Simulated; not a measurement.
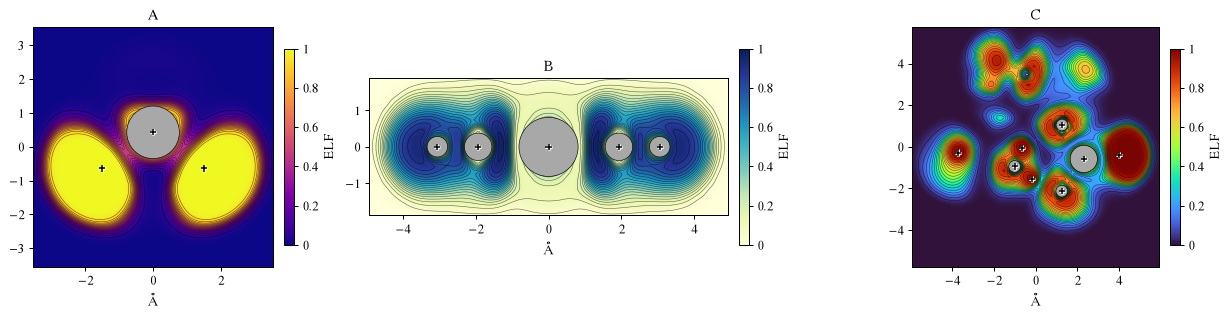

The electron localisation function of 3 systems, each on a plane through atoms (crosses mark nuclei in the plane; grey discs cover the cores).

Level of theory: RKS PBE0-D4/def2-TZVP.

System 1: C2CuO2 (charge +1), a plane that holds the molecular axis. Geometry: B3LYP-D4/def2-SVP.

```xyz
5

Cu    0.0008    0.0020    0.0000
C     0.0018    0.0116    1.9328
O     0.0020    0.0166    3.0528
C    -0.0016   -0.0109   -1.9328
O    -0.0031   -0.0192   -3.0528
```

System 2: H4Zr, the plane of atoms H3, Zr1 and H5. Geometry: PBE-D4/def2-TZVP; core potentials replace the inner electrons of Zr.

| atom | x (Å) | y (Å) | z (Å) |
| --- | --- | --- | --- |
| Zr | 0.0000 | 0.0000 | 0.0000 |
| H | 0.0109 | -0.0156 | 1.8507 |
| H | 1.7413 | 0.0118 | -0.6272 |
| H | -0.8818 | 1.5130 | -0.5990 |
| H | -0.8704 | -1.5092 | -0.6245 |

System 3: H6O9Sn3, the plane of atoms O4, Sn3 and O9. Geometry: r2SCAN-D4/def2-SVP; core potentials replace the inner electrons of Sn.

```yaml
atoms:
  - { symbol: Sn, position_ang: [1.2443, 2.0886, 0.9502] }
  - { symbol: Sn, position_ang: [0.1398, -2.1416, -1.4385] }
  - { symbol: Sn, position_ang: [-1.8953, 0.8244, -2.6465] }
  - { symbol: O, position_ang: [-1.2250, -0.5744, -1.4851] }
  - { symbol: O, position_ang: [-0.9304, 1.7558, 0.4129] }
  - { symbol: O, position_ang: [0.7564, 2.0726, 2.8890] }
  - { symbol: O, position_ang: [1.5675, -0.6054, -0.3115] }
  - { symbol: O, position_ang: [1.0471, -0.1025, 0.9069] }
  - { symbol: O, position_ang: [-1.8933, 2.5103, -1.8310] }
  - { symbol: O, position_ang: [-0.4633, -2.6868, 0.4625] }
  - { symbol: O, position_ang: [0.7434, -2.6947, 1.2873] }
  - { symbol: O, position_ang: [2.7354, -1.4211, -0.0305] }
  - { symbol: H, position_ang: [-1.3369, 2.1855, -0.4368] }
  - { symbol: H, position_ang: [-0.0493, 1.5703, 3.0796] }
  - { symbol: H, position_ang: [2.2889, -2.1330, 0.5067] }
  - { symbol: H, position_ang: [0.7049, -1.7681, 1.6248] }
  - { symbol: H, position_ang: [-2.4318, 0.3282, -4.1904] }
  - { symbol: H, position_ang: [-1.0023, 0.7922, 0.2504] }
```

> Match each panel to its system.

Panel A is system 2, H4Zr: the plane holds Zr and H. Zr–H (1.85 Å): the ELF climbs to about 1 towards the hydrogen. Panel B is system 1, C2CuO2: the plane holds Cu, C and O. C–O (1.12 Å): the ELF peaks at about 0.85 between the atoms; a short, multiple covalent bond. Panel C is system 3, H6O9Sn3: the plane holds Sn, O and H. Sn–O (1.87 Å): the ELF peaks at about 0.75 in the valence shell of O, 0.5 Å from its nucleus, and drops to about 0.20 between the two atoms.

Cost: 3 timed runs behind this (PBE0-D4/def2-TZVP single point; inputs of 5 to 18 atoms) needed 0.45 to 31 s of wall time each, on 4 threads of Arm Neoverse V1 or Arm Neoverse V2. Launch command of the longest: `dft run in.yaml --threads 4 --pin off --events-out ev --progress --plain --max-ram 6963MiB`. The hosts were shared, and the program was a development build.
